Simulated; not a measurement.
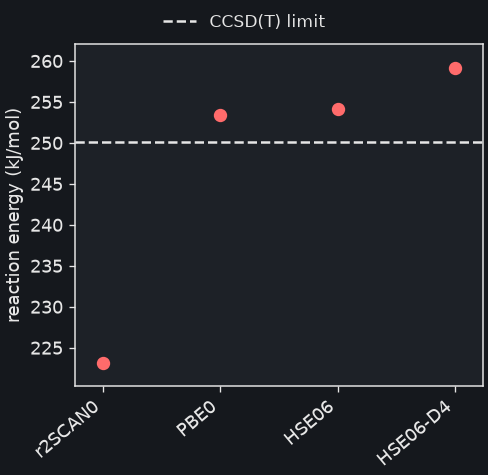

Electronic reaction energy of CH₆O₂Si (OC[SiH2]O) → CH₂ ([CH2]) [triplet] + SiH₄O₂ (O[SiH2]O) (SMILES in brackets) at several levels (functionals in def2-TZVPP unless a basis is named), isolated molecules at PBE0-D4 triple-zeta geometries, minima by their frequencies, no zero-point or thermal terms. The line is frozen-core CCSD(T) at the basis limit (MP2 extrapolated from triple and quadruple zeta, plus CCSD(T) less MP2 in a smaller set). No dispersion term is added to r2SCAN0, PBE0 and HSE06. The limit lies 10.2 kJ/mol from CCSD(T)/def2-TZVPP, so the line itself is uncertain by a part of that.

**What do zero-point energy and temperature add?**

Zero-point change −26.6 kJ/mol; at 298.15 K and 1 bar the CCSD(T) limit plus thermal terms gives an enthalpy of reaction of 229.1 and a free energy of 185.3 kJ/mol (harmonic PBE0-D4 modes, ideal gas).

**Which level comes closest to the line (CCSD(T) limit), and which misses most?**

Closest PBE0 (253.4 kJ/mol), against 250.1 kJ/mol; farthest r2SCAN0 (223.1 kJ/mol).

Caveats: one conformer of each flexible molecule; other spin states of the triplet species weren't compared here.
